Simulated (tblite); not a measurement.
## Run report: C$_{3}$H$_{9}$OSi, geometry relaxation

System: C$_{3}$H$_{9}$OSi, multiplicity 2, SMILES CC[SiH]OC.
Method: GFN2-xTB geometry optimisation, gas phase (tblite 0.8.0).

It belongs to a series of runs on one base structure; here: H removed from Si.

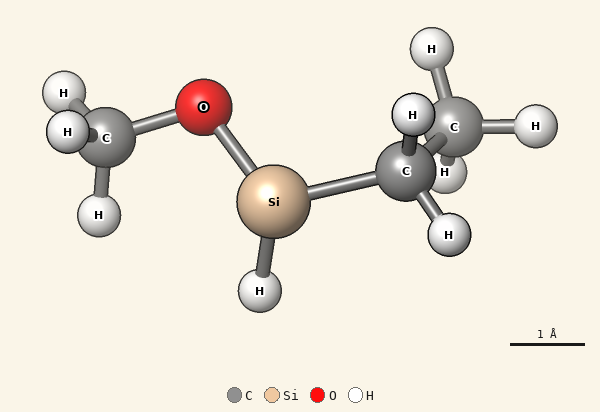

Fig. 1: The starting structure (ball-and-stick view, seen at a tilt). Bond lengths as drawn: C–C 1.50 Å, C–H 1.10 to 1.13 Å, C–O 1.40 Å, C–Si 1.86 Å, H–Si 1.48 Å and O–Si 1.69 Å.

**Input file**
```
{"job": {"kind": "relax", "xc": "GFN2-xTB", "basis": "xTB"}, "charge": 0, "multiplicity": 2}
C     -2.116000    -0.050700     0.313200
C     -1.344700     1.206900     0.036700
Si     0.411400     0.902000    -0.494600
O      1.306500    -0.064700     0.557800
C      2.622700    -0.160800     0.095500
H     -3.204500     0.245000     0.414700
H     -2.104300    -0.776300    -0.525700
H     -1.826100    -0.492000     1.288000
H     -1.902600     1.823700    -0.684900
H     -1.352600     1.799700     0.997500
H      0.500400     0.420600    -1.887300
H      2.665200    -0.200000    -1.014500
H      3.109300    -1.070700     0.470000
H      3.234500     0.696800     0.411200
```

The first line tells a small driver script what to run in tblite; the rest is the geometry in Å.

Machine: 1 CPU thread, shared host.

Command:
```bash
OMP_NUM_THREADS=1 python <driver script> task.json out
```

**The program's output**
```
step      E/eV     max force
  0    -456.11997    1.957
  1    -456.24646    0.921
  2    -456.29141    0.566
  3    -456.32901    0.620
  4    -456.36080    0.499
  5    -456.37864    0.434
  6    -456.39319    0.321
  7    -456.40434    0.370
  8    -456.41410    0.333
  9    -456.42213    0.209
 10    -456.42866    0.200
 11    -456.43435    0.181
 12    -456.44048    0.212
 13    -456.44746    0.223
 14    -456.45505    0.218
 15    -456.46237    0.216
 16    -456.46837    0.180
 17    -456.47265    0.154
 18    -456.47601    0.152
 19    -456.47953    0.158
 20    -456.48343    0.159
 21    -456.48733    0.172
 22    -456.49075    0.171
 23    -456.49403    0.149
 24    -456.49767    0.183
 25    -456.50106    0.189
 26    -456.50364    0.142
 27    -456.50597    0.123
 28    -456.50906    0.163
 29    -456.51339    0.203
 30    -456.51824    0.219
 31    -456.52218    0.161
 32    -456.52500    0.122
 33    -456.52750    0.154
 34    -456.53003    0.183
 35    -456.53184    0.151
 36    -456.53318    0.084
 37    -456.53410    0.071
 38    -456.53495    0.097
 39    -456.53585    0.099
 40    -456.53648    0.058
 41    -456.53687    0.058
 42    -456.53723    0.055
 43    -456.53770    0.067
 44    -456.53814    0.055
 45    -456.53849    0.061
 46    -456.53884    0.059
 47    -456.53931    0.075
 48    -456.53987    0.080
 49    -456.54039    0.057
 50    -456.54077    0.042
 51    -456.54106    0.047
 52    -456.54136    0.070
 53    -456.54168    0.068
 54    -456.54199    0.043
 55    -456.54229    0.040
 56    -456.54252    0.048
 57    -456.54268    0.036
 58    -456.54276    0.021
 59    -456.54281    0.024
 60    -456.54286    0.032
 61    -456.54292    0.034
 62    -456.54299    0.027
 63    -456.54305    0.017
 64    -456.54311    0.018
 65    -456.54319    0.026
 66    -456.54328    0.029
 67    -456.54337    0.020
 68    -456.54344    0.018
 69    -456.54348    0.020
 70    -456.54353    0.024
 71    -456.54357    0.020
 72    -456.54361    0.013
 73    -456.54363    0.011
 74    -456.54365    0.012
 75    -456.54367    0.010
```

**Trajectory as extended XYZ (Å, eV, eV/Å), 16 of the 76 frames kept, from step=0 to step=75**
```
14
Properties=species:S:1:pos:R:3:forces:R:3 step=0 energy=-456.11997
C    -2.1160   -0.0507    0.3132   -1.8830  -0.4560   0.2750
C    -1.3447    1.2069    0.0367   -0.4050   1.0730   1.1920
Si    0.4114    0.9020   -0.4946    0.5360   0.0350  -0.0080
O     1.3065   -0.0647    0.5578   -0.1350   0.6150  -1.1380
C     2.6227   -0.1608    0.0955    0.6270  -0.3470  -0.2890
H    -3.2045    0.2450    0.4147    0.9010  -0.4270   0.0570
H    -2.1043   -0.7763   -0.5257    0.3250   0.3100   0.6840
H    -1.8261   -0.4920    1.2880   -0.0030  -0.0420  -0.8800
H    -1.9026    1.8237   -0.6849    0.5020  -0.2370   0.0700
H    -1.3526    1.7997    0.9975    0.0130  -0.3720  -0.8710
H     0.5004    0.4206   -1.8873    0.0440  -0.1470   0.2250
H     2.6652   -0.2000   -1.0145    0.0550  -0.0180   0.5600
H     3.1093   -1.0707    0.4700   -0.3240   0.1090   0.1070
H     3.2345    0.6968    0.4112   -0.2530  -0.0960   0.0160
14
Properties=species:S:1:pos:R:3:forces:R:3 step=5 energy=-456.37864
C    -2.1767   -0.0421    0.3274    0.0340  -0.1240   0.0630
C    -1.3636    1.2133    0.0845    0.0670   0.2240   0.0340
Si    0.4019    0.9559   -0.5145    0.0750   0.0840  -0.1250
O     1.3172   -0.0180    0.4466   -0.1530   0.0260   0.1120
C     2.6533   -0.1729    0.0830   -0.0730   0.0310  -0.0610
H    -3.2283    0.2125    0.4389   -0.0420  -0.0860   0.0520
H    -2.0703   -0.7583   -0.4773   -0.0650  -0.0210  -0.2560
H    -1.8275   -0.5281    1.2267   -0.0100  -0.1360   0.2740
H    -1.8452    1.8112   -0.6857   -0.0550   0.0680  -0.0660
H    -1.3628    1.8166    0.9891   -0.0850   0.0740   0.0940
H     0.5029    0.3970   -1.8648   -0.0590  -0.0280  -0.1050
H     2.7039   -0.2140   -1.0016    0.3730  -0.1220  -0.1860
H     3.0718   -1.0864    0.5044   -0.1620   0.0300   0.1080
H     3.2227    0.6928    0.4211    0.1550  -0.0200   0.0610
14
Properties=species:S:1:pos:R:3:forces:R:3 step=10 energy=-456.42866
C    -2.1709   -0.0542    0.3419    0.1280   0.1000  -0.0490
C    -1.3684    1.2315    0.1032    0.0270  -0.1090  -0.0720
Si    0.4000    0.9935   -0.5483   -0.1590  -0.0270  -0.0480
O     1.3137    0.0159    0.4058    0.0830   0.0850  -0.1120
C     2.6542   -0.1706    0.0709    0.0620  -0.0230   0.0850
H    -3.2288    0.1761    0.4615    0.0010   0.0410   0.0310
H    -2.0747   -0.7384   -0.5002    0.0280   0.0360   0.0350
H    -1.8352   -0.5636    1.2443    0.0760   0.0350  -0.1000
H    -1.8441    1.8191   -0.6866   -0.1360  -0.0570   0.1350
H    -1.3887    1.8428    1.0065   -0.0020  -0.0430  -0.0430
H     0.4833    0.3855   -1.8852   -0.0970   0.0770  -0.0400
H     2.8017   -0.2487   -1.0119   -0.0490  -0.0210   0.0960
H     3.0107   -1.0820    0.5433   -0.0120  -0.1070   0.0770
H     3.2464    0.6728    0.4327    0.0510   0.0130   0.0070
14
Properties=species:S:1:pos:R:3:forces:R:3 step=15 energy=-456.46237
C    -2.1479   -0.0547    0.3425   -0.1350  -0.1160   0.0200
C    -1.3741    1.2337    0.1035   -0.1170   0.0870   0.0200
Si    0.3670    1.0153   -0.6077    0.1860   0.1080  -0.0140
O     1.3332    0.0849    0.3386   -0.0440   0.0060   0.0870
C     2.6787   -0.1802    0.0928   -0.0650   0.0200  -0.0250
H    -3.2063    0.1633    0.4938    0.0190   0.0120   0.0190
H    -2.0674   -0.7107   -0.5203    0.0090  -0.0860   0.0120
H    -1.7948   -0.5811    1.2253    0.1400  -0.0290  -0.0500
H    -1.9167    1.8106   -0.6440   -0.0020   0.0700  -0.1220
H    -1.4020    1.8415    1.0068    0.1600  -0.0350   0.0760
H     0.4117    0.4104   -1.9388   -0.0940  -0.0140  -0.1230
H     2.8761   -0.2970   -0.9778   -0.0440  -0.0540   0.0440
H     2.9448   -1.1065    0.6106    0.0090   0.1510  -0.0120
H     3.2970    0.6499    0.4525   -0.0220  -0.1220   0.0680
14
Properties=species:S:1:pos:R:3:forces:R:3 step=20 energy=-456.48343
C    -2.1386   -0.0633    0.3394    0.1020   0.0310  -0.0340
C    -1.3839    1.2420    0.0933    0.1450  -0.0100  -0.0640
Si    0.3665    1.0482   -0.6473   -0.1020  -0.0570  -0.0590
O     1.3294    0.1304    0.3196   -0.0330   0.0380  -0.0420
C     2.6706   -0.1808    0.1064   -0.0390  -0.0090   0.0450
H    -3.1912    0.1509    0.5214    0.0080  -0.0630   0.0560
H    -2.0680   -0.7181   -0.5247   -0.0400  -0.0230  -0.0610
H    -1.7363   -0.5945    1.1971    0.0440   0.0040   0.0310
H    -1.9516    1.8237   -0.6383    0.0960   0.0260   0.0690
H    -1.3669    1.8248    1.0161    0.0110  -0.0220  -0.0590
H     0.3450    0.4299   -1.9869    0.0020   0.0430   0.1010
H     2.8955   -0.3354   -0.9512   -0.0720   0.0170  -0.0290
H     2.9108   -1.0929    0.6514   -0.0860  -0.0910   0.0490
H     3.3180    0.6147    0.4816   -0.0370   0.1160  -0.0040
14
Properties=species:S:1:pos:R:3:forces:R:3 step=25 energy=-456.50106
C    -2.1012   -0.0752    0.3271   -0.0080  -0.0130   0.0240
C    -1.3652    1.2420    0.0741   -0.0680  -0.0230   0.0710
Si    0.3538    1.0727   -0.7030    0.0700   0.0480   0.0260
O     1.3143    0.1905    0.2884   -0.0330  -0.0520   0.0610
C     2.6462   -0.1805    0.1317   -0.0270   0.0040  -0.0180
H    -3.1485    0.1106    0.5737    0.0700   0.0400   0.0150
H    -2.0832   -0.7274   -0.5460    0.0660   0.0810   0.0220
H    -1.6515   -0.6045    1.1653    0.0470  -0.0210  -0.0820
H    -1.9487    1.8542   -0.6148   -0.0290  -0.0300  -0.0130
H    -1.3158    1.7996    1.0080   -0.0140   0.0160   0.0580
H     0.2744    0.4545   -2.0228    0.0750  -0.1030  -0.1400
H     2.8863   -0.3709   -0.9185    0.0000   0.0160   0.0440
H     2.8280   -1.0926    0.7076   -0.0750   0.0570  -0.0210
H     3.3105    0.6064    0.5069   -0.0740  -0.0190  -0.0480
14
Properties=species:S:1:pos:R:3:forces:R:3 step=30 energy=-456.51824
C    -2.0542   -0.0820    0.3235    0.0500   0.0070   0.0130
C    -1.3475    1.2469    0.0752    0.0570   0.1070  -0.0430
Si    0.3522    1.0930   -0.7590   -0.1160  -0.0910  -0.0850
O     1.2709    0.2234    0.2801   -0.0550   0.0290  -0.1170
C     2.5942   -0.1773    0.1528   -0.0570   0.0060   0.0010
H    -3.0844    0.0887    0.6357    0.0180  -0.0160   0.0160
H    -2.0681   -0.7016   -0.5692   -0.0150   0.0160  -0.0690
H    -1.5442   -0.6319    1.1090    0.0290  -0.0520   0.0210
H    -1.9521    1.8643   -0.5903   -0.0830  -0.0130   0.0330
H    -1.2777    1.7823    1.0225    0.0200   0.0330  -0.0290
H     0.2619    0.4382   -2.0836    0.0940   0.0430   0.1930
H     2.8631   -0.3937   -0.8825   -0.0700  -0.0510  -0.0670
H     2.7201   -1.0779    0.7530    0.1170  -0.0210   0.0400
H     3.2652    0.6071    0.5108    0.0100   0.0030   0.0940
14
Properties=species:S:1:pos:R:3:forces:R:3 step=35 energy=-456.53184
C    -2.0084   -0.0859    0.3199   -0.0040   0.0420  -0.0340
C    -1.3380    1.2636    0.0712   -0.0310  -0.0490  -0.0100
Si    0.3323    1.0988   -0.7997    0.0780   0.1040   0.0770
O     1.2277    0.2357    0.2610   -0.0400  -0.0210   0.0710
C     2.5469   -0.1759    0.1645    0.0630  -0.0020  -0.0050
H    -3.0224    0.0708    0.6822   -0.0530  -0.0690   0.0500
H    -2.0605   -0.6714   -0.5965   -0.0180   0.0120   0.0160
H    -1.4593   -0.6580    1.0639    0.0260   0.0110  -0.0340
H    -1.9816    1.8699   -0.5649   -0.0540   0.0350   0.0220
H    -1.2383    1.7855    1.0228   -0.0010   0.0430  -0.0340
H     0.2922    0.4189   -2.0939    0.0020  -0.0610  -0.0780
H     2.8107   -0.4164   -0.8682    0.0640  -0.0010   0.0110
H     2.6798   -1.0638    0.7842   -0.0150  -0.0390   0.0120
H     3.2183    0.6077    0.5313   -0.0180  -0.0050  -0.0620
14
Properties=species:S:1:pos:R:3:forces:R:3 step=40 energy=-456.53648
C    -1.9923   -0.0857    0.3163   -0.0170  -0.0100   0.0020
C    -1.3398    1.2707    0.0640   -0.0200   0.0250   0.0120
Si    0.3332    1.1173   -0.8163   -0.0280  -0.0510  -0.0020
O     1.2161    0.2472    0.2525   -0.0180  -0.0020   0.0030
C     2.5330   -0.1802    0.1732    0.0030   0.0100  -0.0020
H    -2.9982    0.0399    0.7166    0.0050   0.0060   0.0160
H    -2.0658   -0.6565   -0.6068   -0.0220  -0.0080  -0.0170
H    -1.4128   -0.6648    1.0307    0.0450   0.0080  -0.0190
H    -2.0072    1.8800   -0.5449    0.0110   0.0060  -0.0470
H    -1.2216    1.7936    1.0131   -0.0130   0.0000   0.0180
H     0.2905    0.4118   -2.1075    0.0110   0.0330   0.0460
H     2.8123   -0.4356   -0.8514    0.0100  -0.0150  -0.0170
H     2.6472   -1.0620    0.8057    0.0030  -0.0130   0.0110
H     3.2048    0.6039    0.5325    0.0300   0.0110  -0.0040
14
Properties=species:S:1:pos:R:3:forces:R:3 step=45 energy=-456.53849
C    -1.9946   -0.0839    0.3143    0.0070   0.0000   0.0030
C    -1.3490    1.2764    0.0628    0.0090  -0.0110  -0.0150
Si    0.3291    1.1098   -0.8030    0.0250   0.0260   0.0050
O     1.2109    0.2344    0.2634    0.0340   0.0020  -0.0100
C     2.5323   -0.1814    0.1722    0.0000  -0.0160   0.0050
H    -2.9955    0.0321    0.7300    0.0200   0.0030   0.0240
H    -2.0775   -0.6524   -0.6106   -0.0180   0.0240   0.0020
H    -1.3936   -0.6593    1.0143   -0.0070  -0.0090  -0.0060
H    -2.0099    1.8841   -0.5562    0.0180  -0.0100   0.0020
H    -1.2284    1.8011    1.0116   -0.0600  -0.0090  -0.0100
H     0.3082    0.4116   -2.0936   -0.0120   0.0000  -0.0180
H     2.8088   -0.4378   -0.8543   -0.0300   0.0030   0.0100
H     2.6546   -1.0635    0.8040    0.0250   0.0160   0.0080
H     3.2039    0.6082    0.5231   -0.0110  -0.0170   0.0020
14
Properties=species:S:1:pos:R:3:forces:R:3 step=50 energy=-456.54077
C    -1.9879   -0.0841    0.3118    0.0050   0.0000  -0.0060
C    -1.3550    1.2804    0.0570    0.0190   0.0000   0.0120
Si    0.3299    1.1169   -0.8006    0.0140   0.0140   0.0030
O     1.2130    0.2373    0.2617   -0.0320   0.0020   0.0260
C     2.5308   -0.1875    0.1768    0.0060   0.0180   0.0000
H    -2.9721    0.0185    0.7685    0.0110   0.0170   0.0040
H    -2.1021   -0.6358   -0.6191   -0.0150  -0.0170   0.0000
H    -1.3566   -0.6629    0.9820   -0.0210  -0.0310  -0.0180
H    -2.0122    1.8859   -0.5676   -0.0080  -0.0380  -0.0140
H    -1.2569    1.8040    1.0079    0.0210   0.0300  -0.0010
H     0.3062    0.4194   -2.0939   -0.0090   0.0190   0.0130
H     2.8021   -0.4541   -0.8474    0.0020  -0.0240  -0.0070
H     2.6540   -1.0596    0.8213   -0.0080  -0.0160  -0.0050
H     3.2060    0.6013    0.5194    0.0150   0.0250  -0.0050
14
Properties=species:S:1:pos:R:3:forces:R:3 step=55 energy=-456.54229
C    -1.9849   -0.0842    0.3094   -0.0140  -0.0260   0.0250
C    -1.3538    1.2814    0.0554   -0.0130  -0.0050  -0.0060
Si    0.3373    1.1231   -0.7887   -0.0050  -0.0230  -0.0010
O     1.2096    0.2320    0.2747    0.0340   0.0110  -0.0190
C     2.5300   -0.1880    0.1786   -0.0150  -0.0150   0.0020
H    -2.9582    0.0211    0.7889    0.0050   0.0060  -0.0110
H    -2.1225   -0.6305   -0.6222   -0.0030   0.0240   0.0040
H    -1.3463   -0.6756    0.9607    0.0020  -0.0160   0.0040
H    -2.0109    1.8729   -0.5826    0.0020  -0.0010  -0.0040
H    -1.2701    1.8157    1.0026    0.0180  -0.0020  -0.0210
H     0.3100    0.4294   -2.0854    0.0090   0.0300   0.0240
H     2.7911   -0.4638   -0.8469   -0.0040   0.0150   0.0120
H     2.6612   -1.0596    0.8231   -0.0050   0.0200   0.0110
H     3.2067    0.6058    0.5101   -0.0120  -0.0170  -0.0190
14
Properties=species:S:1:pos:R:3:forces:R:3 step=60 energy=-456.54286
C    -1.9826   -0.0871    0.3111    0.0030   0.0110  -0.0070
C    -1.3547    1.2799    0.0536    0.0000  -0.0050  -0.0010
Si    0.3375    1.1270   -0.7878   -0.0070   0.0130   0.0100
O     1.2116    0.2373    0.2734   -0.0020  -0.0030   0.0050
C     2.5285   -0.1900    0.1805    0.0070   0.0020   0.0000
H    -2.9496    0.0190    0.8013   -0.0100  -0.0050   0.0080
H    -2.1330   -0.6233   -0.6239   -0.0050  -0.0030  -0.0010
H    -1.3369   -0.6857    0.9489   -0.0060   0.0030   0.0060
H    -2.0128    1.8673   -0.5874    0.0020  -0.0060   0.0050
H    -1.2704    1.8198    0.9970    0.0030  -0.0060   0.0020
H     0.3080    0.4401   -2.0842    0.0160   0.0000  -0.0280
H     2.7896   -0.4715   -0.8428   -0.0060  -0.0070  -0.0020
H     2.6558   -1.0563    0.8323   -0.0030   0.0030   0.0060
H     3.2083    0.6028    0.5057    0.0080   0.0020  -0.0040
14
Properties=species:S:1:pos:R:3:forces:R:3 step=65 energy=-456.54319
C    -1.9860   -0.0876    0.3124   -0.0090  -0.0170   0.0080
C    -1.3551    1.2769    0.0533    0.0000   0.0030   0.0030
Si    0.3383    1.1283   -0.7857    0.0110  -0.0090  -0.0220
O     1.2137    0.2387    0.2750   -0.0050   0.0140  -0.0050
C     2.5304   -0.1899    0.1804   -0.0100  -0.0010   0.0010
H    -2.9519    0.0185    0.8066    0.0090   0.0070  -0.0080
H    -2.1406   -0.6213   -0.6235   -0.0030  -0.0120   0.0080
H    -1.3408   -0.6885    0.9488   -0.0020  -0.0010  -0.0040
H    -2.0130    1.8617   -0.5894   -0.0040   0.0180  -0.0010
H    -1.2702    1.8188    0.9953   -0.0050  -0.0010   0.0080
H     0.3183    0.4509   -2.0901    0.0110   0.0130   0.0190
H     2.7858   -0.4774   -0.8428    0.0050  -0.0110   0.0090
H     2.6562   -1.0521    0.8379    0.0100  -0.0050  -0.0020
H     3.2142    0.6025    0.4995   -0.0090   0.0030  -0.0110
14
Properties=species:S:1:pos:R:3:forces:R:3 step=70 energy=-456.54353
C    -1.9874   -0.0901    0.3132    0.0100   0.0110  -0.0100
C    -1.3556    1.2748    0.0517   -0.0010   0.0010  -0.0060
Si    0.3398    1.1316   -0.7866   -0.0080   0.0130   0.0190
O     1.2117    0.2425    0.2772    0.0060  -0.0100  -0.0020
C     2.5267   -0.1905    0.1814    0.0050  -0.0020  -0.0040
H    -2.9482    0.0175    0.8156   -0.0020   0.0080  -0.0010
H    -2.1517   -0.6226   -0.6216    0.0020  -0.0070  -0.0020
H    -1.3379   -0.6934    0.9424    0.0020  -0.0010   0.0040
H    -2.0133    1.8618   -0.5902    0.0000  -0.0030   0.0100
H    -1.2698    1.8167    0.9943   -0.0040  -0.0090  -0.0040
H     0.3373    0.4632   -2.0935   -0.0010  -0.0050  -0.0040
H     2.7779   -0.4892   -0.8395    0.0000  -0.0060  -0.0050
H     2.6569   -1.0474    0.8451   -0.0080   0.0080   0.0080
H     3.2128    0.6044    0.4882    0.0000   0.0020  -0.0040
14
Properties=species:S:1:pos:R:3:forces:R:3 step=75 energy=-456.54367
C    -1.9883   -0.0907    0.3124   -0.0040  -0.0070   0.0040
C    -1.3562    1.2736    0.0508    0.0010  -0.0020   0.0060
Si    0.3404    1.1348   -0.7846    0.0060  -0.0010  -0.0060
O     1.2135    0.2428    0.2758   -0.0070  -0.0010  -0.0010
C     2.5282   -0.1911    0.1805   -0.0030   0.0000   0.0000
H    -2.9489    0.0212    0.8150    0.0030  -0.0060  -0.0070
H    -2.1541   -0.6262   -0.6206    0.0060   0.0060   0.0000
H    -1.3402   -0.6942    0.9435   -0.0020   0.0070  -0.0030
H    -2.0149    1.8616   -0.5886    0.0000   0.0010  -0.0050
H    -1.2718    1.8129    0.9946    0.0020   0.0030   0.0060
H     0.3420    0.4695   -2.0940   -0.0050   0.0040   0.0070
H     2.7778   -0.4960   -0.8392   -0.0010  -0.0060   0.0030
H     2.6566   -1.0436    0.8500    0.0040   0.0020   0.0030
H     3.2151    0.6051    0.4823    0.0000   0.0010  -0.0070
```

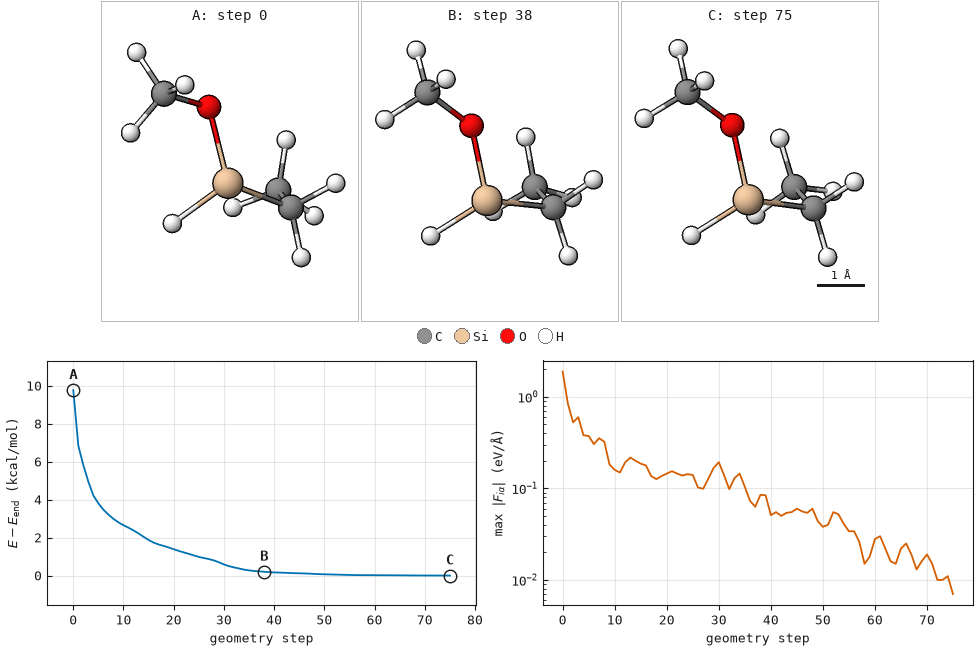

Fig. 2: Frames of the relaxation (ball-and-stick view, seen at a tilt) above the curves, on which the letters mark them (steps are counted from 0).

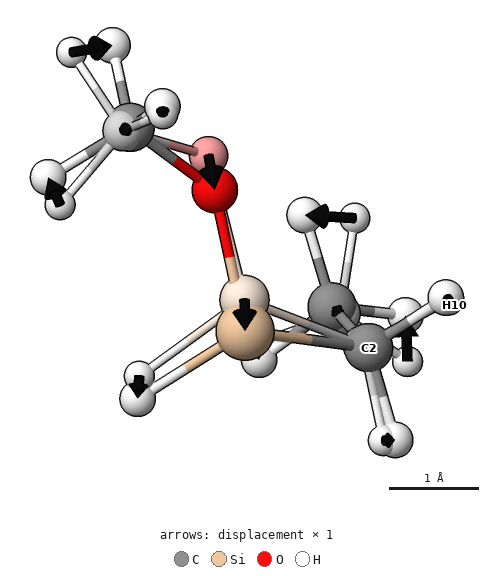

Fig. 3: Start (faint) and end (solid) with the displacements as black arrows, at true length (ball-and-stick view, seen at a tilt). The two geometries are laid on each other by the best rigid fit. The largest move after the best rigid fit is that of H8, 0.63 Å. Largest moves by element: H 0.63 Å, O 0.43 Å, Si 0.38 Å, C 0.13 Å. Among the contacts that change: Si3–O4 1.686 → 1.638 Å, C1–H6 1.133 → 1.090 Å, C2–Si3 1.860 → 1.896 Å, C1–C2 1.501 → 1.526 Å. Among the angles that change: Si3–O4–C5 109.4° → 129.1°, C2–Si3–O4 114.6° → 103.4°, H7–C1–H8 113.7° → 108.4°. Over 75 geometry steps the energy falls by 9.77 kcal/mol. Largest force component: 1.9 eV/Å at the start, 0.007 eV/Å at the end. (Atoms are counted from 1 in the order of the input.)

**Key numbers**

```json
{"quantity": "outcome", "value": "converged"}
{"quantity": "total energy", "value": "−456.5437 eV"}
{"quantity": "peak memory", "value": "0.17 GiB"}
```

The GFN2-xTB geometry optimisation behind this (14 atoms in its input) took 0.36 s on one thread of Arm Neoverse V1. The machine was shared with other jobs, which can slow a run.
